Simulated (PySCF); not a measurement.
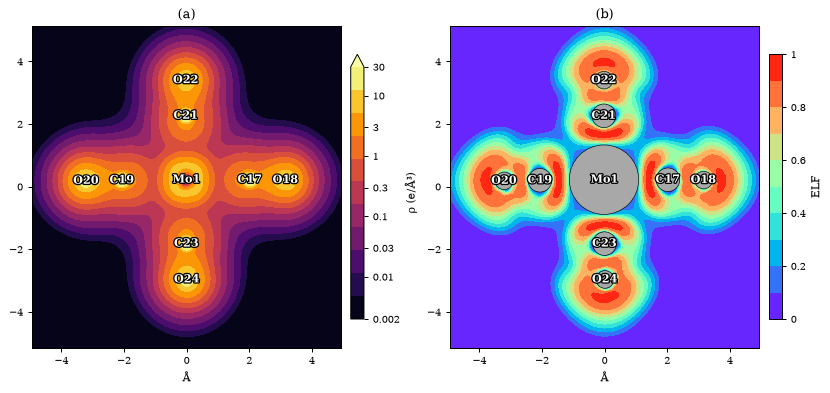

Figure. C9H8MoO6 (Mo(THF)(CO)5). (a) electron density; (b) ELF on the plane of atoms C19, Mo1 and C23. Grey discs cover the atomic cores in the ELF map.

Geometry: PBE0-D3(BJ)/def2-SVP; core potentials replace the inner electrons of Mo.

Method: PySCF 2.14.0, CAM-B3LYP/def2-SVPD, SCF density, gas phase, scalar-relativistic core potentials on the heavy atoms.

```xyz
24

Mo   -0.3220    0.1768   -1.7411
O     0.0726   -0.0370    0.4845
C     1.2139    0.5029    1.1543
C     0.9004    0.3613    2.6328
C     0.0419   -0.9000    2.6553
C    -0.7783   -0.7459    1.3875
H     1.3499    1.5435    0.8255
H     2.1054   -0.0766    0.8573
H     1.8069    0.2863    3.2491
H     0.3204    1.2287    2.9860
H     0.6770   -1.7979    2.5931
H    -0.5842   -0.9895    3.5536
H    -1.0624   -1.7004    0.9210
H    -1.6940   -0.1510    1.5504
C    -0.6614    0.3781   -3.6622
O    -0.8585    0.4987   -4.7913
C     1.6000   -0.3501   -2.1875
O     2.6629   -0.6460   -2.4960
C    -2.2678    0.6958   -1.3833
O    -3.3671    0.9849   -1.2405
C     0.2275    2.1441   -1.6957
O     0.5300    3.2489   -1.7311
C    -0.8772   -1.7824   -1.9042
O    -1.1935   -2.8734   -2.0576
```

### What do the fields say about this system?

The section cuts through Mo, C and O sites. C–O (1.15 Å): ρ at the midpoint is about 3.9 e/Å³; the ELF peaks at about 0.90 between the atoms; a multiple bond. C–Mo (2.04 Å): ρ is about 0.73 e/Å³ halfway; the ELF peaks at about 0.95 in the valence shell of C, 0.6 Å from its nucleus, and is about 0.15 at the midpoint. The ELF also peaks beside O24, O20, O18 and O22, away from the bonds: lone-pair regions.

Time and hardware: the TDDFT CAM-B3LYP/def2-SVPD run behind this (24 atoms in its input) took 2.8 min of wall time on 2 threads of Intel Xeon 6975P-C, with a peak memory of 4.2 GiB. The host was shared with other jobs, which can slow a run.
